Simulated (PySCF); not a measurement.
C$_{6}$H$_{5}$FO$_{2}$: NMR shielding calculation

System: C$_{6}$H$_{5}$FO$_{2}$.
Method: common gauge origin wB97X-D/def2-SVP NMR shielding, non-relativistic, gas phase (PySCF 2.14.0).

Some settings of this run were made unusual or wrong on purpose. The geometry comes from this level: GFN2-xTB. Figures and captions count atoms from 1; the log counts them from 0 in places.

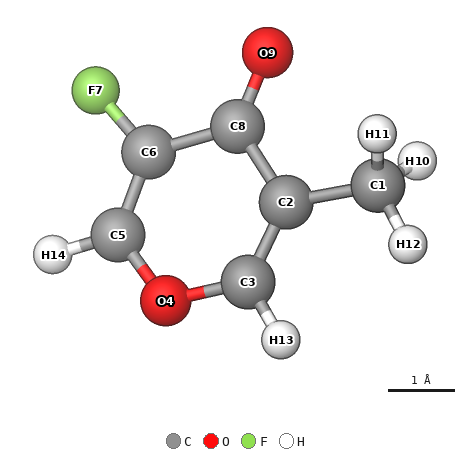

Figure 1. The input geometry (ball-and-stick view, seen at a tilt; atoms are numbered from 1 in the order of the input).

### The input
```
{"job": {"kind": "nmr", "xc": "wB97X-D", "basis": "def2-SVP", "pop": true, "gauge": [10, 10, 10], "scf": {"max_cycle": 88}}, "charge": 0, "multiplicity": 1}
C      2.062641     0.352663    -0.019255
C      0.620099    -0.027691    -0.020130
C      0.202283    -1.301232    -0.139594
O     -1.083662    -1.695607    -0.146696
C     -2.021735    -0.752514    -0.027307
C     -1.730502     0.556456     0.101121
F     -2.743069     1.431001     0.215312
C     -0.355184     1.067549     0.119461
O     -0.052413     2.238448     0.232763
H      2.258450     1.033482    -0.846198
H      2.292194     0.893396     0.897482
H      2.704831    -0.518922    -0.101623
H      0.876490    -2.139896    -0.243375
H     -3.031101    -1.137606    -0.044128
```

The first line tells a small driver script what to run in PySCF; the rest is the geometry in Å.

Hardware: 1 CPU thread, shared host.

Command:
```bash
OMP_NUM_THREADS=1 python <driver script> task.json out
```

### Output
```
final grid: 128128 points
cycle   1  E = -481.1410275194  dE =  2.078e+00  |g| = 1.063e+00  |ddm| = 4.278e+00
cycle   2  E = -480.7967924157  dE =  3.442e-01  |g| = 1.735e+00  |ddm| = 3.632e+00
cycle   3  E = -481.3789015533  dE = -5.821e-01  |g| = 1.371e-01  |ddm| = 2.538e+00
cycle   4  E = -481.3813761686  dE = -2.475e-03  |g| = 9.623e-02  |ddm| = 2.010e-01
cycle   5  E = -481.3830533493  dE = -1.677e-03  |g| = 1.388e-02  |ddm| = 9.465e-02
cycle   6  E = -481.3831068258  dE = -5.348e-05  |g| = 8.805e-03  |ddm| = 2.917e-02
cycle   7  E = -481.3831286686  dE = -2.184e-05  |g| = 2.350e-03  |ddm| = 1.462e-02
cycle   8  E = -481.3831317326  dE = -3.064e-06  |g| = 9.122e-04  |ddm| = 9.854e-03
cycle   9  E = -481.3831320491  dE = -3.165e-07  |g| = 3.061e-04  |ddm| = 2.233e-03
cycle  10  E = -481.3831321045  dE = -5.544e-08  |g| = 1.026e-04  |ddm| = 1.162e-03
cycle  11  E = -481.3831321080  dE = -3.469e-09  |g| = 4.137e-05  |ddm| = 1.536e-04
cycle  12  E = -481.3831321088  dE = -7.710e-10  |g| = 1.458e-05  |ddm| = 1.229e-04
converged SCF energy = -481.3831321088

GIAO shielding tensors (ppm)
atom      isotropic    diamagn.    paramagn.     s11        s22        s33       span
  0 C      386.945     935.565    -548.620    130.674    459.537    570.625    439.950
  1 C      253.842     810.804    -556.962     11.965    335.788    413.772    401.806
  2 C      135.860     310.069    -174.209   -191.813    175.947    423.446    615.258
  3 O     -175.517    -385.601     210.084   -501.122   -297.651    272.221    773.343
  4 C     -148.508    -431.620     283.112   -321.832   -276.358    152.665    474.497
  5 C      116.843     409.033    -292.190     -9.010    143.136    216.404    225.413
  6 F      342.317     330.395      11.922    176.747    390.581    459.624    282.876
  7 C      171.490     643.677    -472.187     52.380    192.322    269.767    217.387
  8 O      229.318    1437.485   -1208.167   -663.908    537.078    814.783   1478.691
  9 H      166.869     393.212    -226.343   -179.725    246.203    434.130    613.855
 10 H      466.391    1463.008    -996.617     57.381    619.932    721.860    664.478
 11 H       93.194     185.664     -92.470   -243.012     78.732    443.862    686.874
 12 H      -66.464    -269.807     203.343   -503.285   -113.649    417.542    920.827
 13 H     -455.985   -1397.124     941.139   -826.807   -673.517    132.367    959.174
```

### Outcome

- outcome: converged
- total energy: −481.383132 hartree
- HOMO: −9.03 eV
- LUMO: 0.45 eV
- dipole moment: 4.23 D
- isotropic shielding, C: −148.5 to 386.9 ppm
- isotropic shielding, O: −175.5 to 229.3 ppm
- isotropic shielding, F: 342.3 ppm
- isotropic shielding, H: −456.0 to 466.4 ppm
- wall time: 24 s
- peak memory: 0.81 GiB

### Diagnosis

Some settings of this run were drawn to be unusual or wrong; see gauge = [10, 10, 10]. It converged; results that depend on the unusual settings are not reference values.

Hardware used: one thread of Arm Neoverse N1. The machine was shared with other jobs.
